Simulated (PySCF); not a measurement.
## Run report: C₇H₆N₂, excited-state calculation

C₇H₆N₂ (1h-indazole), computed with TDDFT PBE0/def2-SVPD, vertical, gas phase, core orbitals frozen in the response (PySCF 2.14.0).

The geometry comes from this level: GFN2-xTB.

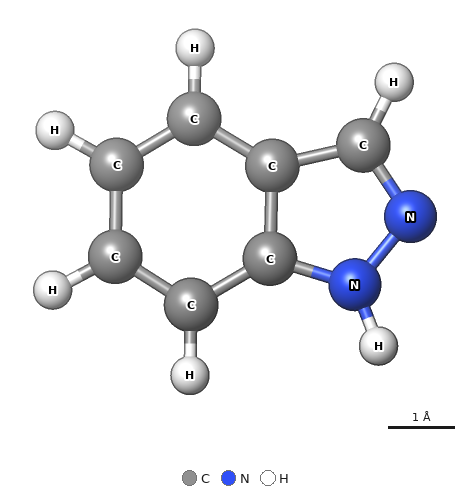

**Figure 1.** The structure (ball-and-stick view, seen on its broad side). Bond lengths as drawn: C–C 1.37 to 1.42 Å, C–H 1.07 to 1.08 Å, C–N 1.31 to 1.36 Å, H–N 1.01 Å and N–N 1.34 Å.

Results in brief

- outcome: converged
- total energy: −379.154578 hartree
- HOMO: −6.58 eV
- LUMO: −0.91 eV
- dipole moment: 1.73 D
- mean polarisability: 90.89 a.u.
- lowest singlet excitation: 4.87 eV
- hardware: 1 CPU thread, shared host
- wall time: 51 s
- peak memory: 0.89 GiB

Input
```
{"job": {"kind": "uv", "xc": "PBE0", "basis": "def2-SVPD", "nstates": 6, "ntriplets": 2}, "charge": 0, "multiplicity": 1}
C     -1.898616     0.548662     0.034459
C     -1.779365    -0.848394     0.005477
C     -0.553204    -1.470558    -0.022314
C      0.571672    -0.650375    -0.020901
N      1.901417    -0.923453    -0.043353
N      2.640624     0.194938    -0.032913
C      1.814541     1.208064    -0.003583
C      0.466295     0.762758     0.006493
C     -0.793590     1.364956     0.035134
H     -2.886866     0.983832     0.056702
H     -2.677830    -1.447651     0.005122
H     -0.462381    -2.545991    -0.044400
H      2.354273    -1.821935    -0.064375
H      2.186390     2.213001     0.008959
H     -0.887773     2.440134     0.057581
```

The first line tells a small driver script what to run in PySCF; the rest is the geometry in Å.

Command:
```bash
OMP_NUM_THREADS=1 python <driver script> task.json out
```

Output
```
coarse grid: 13448 points
cycle   1  E = -379.0615649048  dE =  1.899e+00  |g| = 3.960e-01  |ddm| = 1.996e+01
cycle   2  E = -379.0265573194  dE =  3.501e-02  |g| = 5.555e-01  |ddm| = 3.470e+00
cycle   3  E = -379.1029050600  dE = -7.635e-02  |g| = 1.213e-01  |ddm| = 2.061e+00
cycle   4  E = -379.1061269712  dE = -3.222e-03  |g| = 4.778e-02  |ddm| = 1.124e+00
cycle   5  E = -379.1066384692  dE = -5.115e-04  |g| = 1.477e-02  |ddm| = 3.337e-01
cycle   6  E = -379.1066818127  dE = -4.334e-05  |g| = 4.503e-03  |ddm| = 1.438e-01
cycle   7  E = -379.1066862387  dE = -4.426e-06  |g| = 1.463e-03  |ddm| = 6.610e-02
final grid: 132672 points
cycle   8  E = -379.1545641385  dE = -3.618e-05  |g| = 7.070e-03  |ddm| = 3.491e-01
cycle   9  E = -379.1545589968  dE =  5.142e-06  |g| = 8.480e-03  |ddm| = 8.539e-02
cycle  10  E = -379.1545771409  dE = -1.814e-05  |g| = 1.739e-03  |ddm| = 4.329e-02
cycle  11  E = -379.1545779336  dE = -7.927e-07  |g| = 3.674e-04  |ddm| = 5.911e-03
cycle  12  E = -379.1545779632  dE = -2.958e-08  |g| = 1.393e-04  |ddm| = 4.068e-03
cycle  13  E = -379.1545779676  dE = -4.405e-09  |g| = 4.948e-05  |ddm| = 1.361e-03
cycle  14  E = -379.1545779681  dE = -5.019e-10  |g| = 1.865e-05  |ddm| = 3.883e-04
```

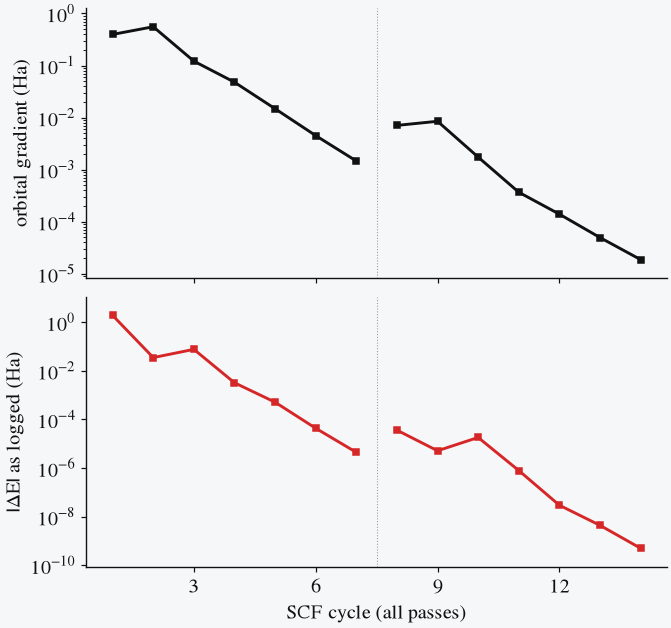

**Figure 2.** Convergence of the self-consistent field: orbital gradient and size of the energy change against the SCF cycle. The dotted line marks the change from a coarse to the final integration grid. The first 7 cycles use a coarse grid, the final grid takes over at cycle 8, and the field converges after 14 cycles in all.

```
converged SCF energy = -379.1545779681

Static polarisability (au): isotropic 90.894, principal 51.459 99.070 122.154

Singlet excitations
state   eV       nm        f      main configurations
  1   4.8715    254.5   0.06502   H->L 0.82
  2   5.2544    236.0   0.04711   H-1->L 0.59, H->L+1 0.28, H->L 0.10
  3   6.0764    204.0   0.00325   H-2->L 0.95
  4   6.2985    196.8   0.00018   H->L+2 0.98
  5   6.4705    191.6   0.35939   H->L+1 0.34, H-3->L 0.24, H-1->L 0.17
  6   6.6563    186.3   0.28733   H-1->L+1 0.33, H->L+1 0.28, H-3->L 0.23

Triplet excitations (Tamm-Dancoff, eV): 3.4769 4.1912
```

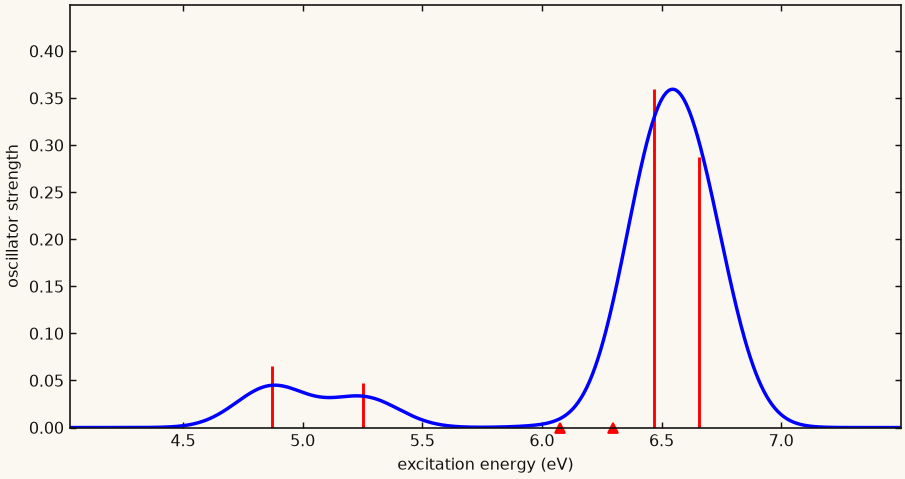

**Figure 3.** Computed excitations as sticks (degenerate states added up, dark ones marked on the axis), with a Gaussian envelope of 0.35 eV full width at half maximum, scaled to the tallest. Of the 6 states the lowest lies at 4.87 eV (f = 0.065); the strongest line is at 6.47 eV, or 192 nm (f = 0.359).

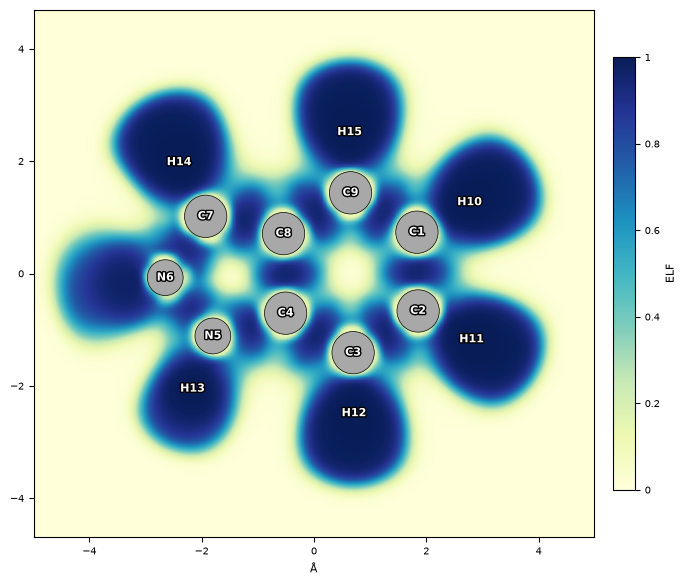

**Figure 4.** ELF on the molecular plane. Grey discs, where drawn, cover atomic cores. C–N (1.31 Å): the ELF peaks at about 0.90 between the atoms (a double or triple bond). N–N (1.34 Å): the ELF peaks at about 0.90 between the atoms (a shared electron pair). C–C (1.37 Å): the ELF peaks at about 0.95 between the atoms, which marks localised, shared-pair bonding.

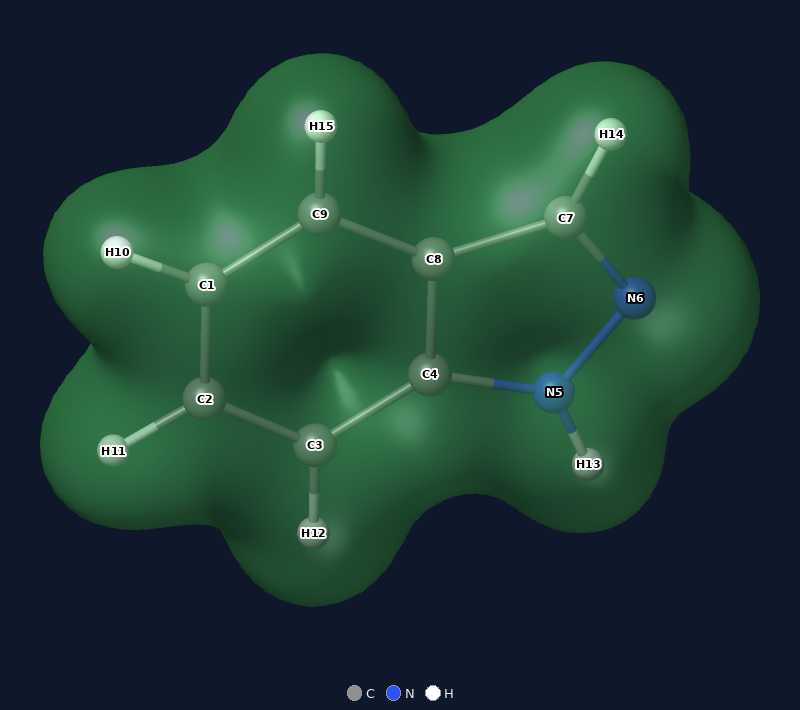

**Figure 5.** Isosurface of the total electron density at 0.1 e/Å³ (green), seen at a tilt. At this value the surface is in one piece. On the grid the lowest density along these lines, outside the cores, is 2.4 e/Å³ (C–N, 1.31 Å), 2.6 e/Å³ (N–N, 1.34 Å), 2.1 e/Å³ (C–C, 1.37 Å) and 2.3 e/Å³ (N–H, 1.01 Å).

Hardware: one thread of Arm Neoverse V1. The machine was shared with other jobs.
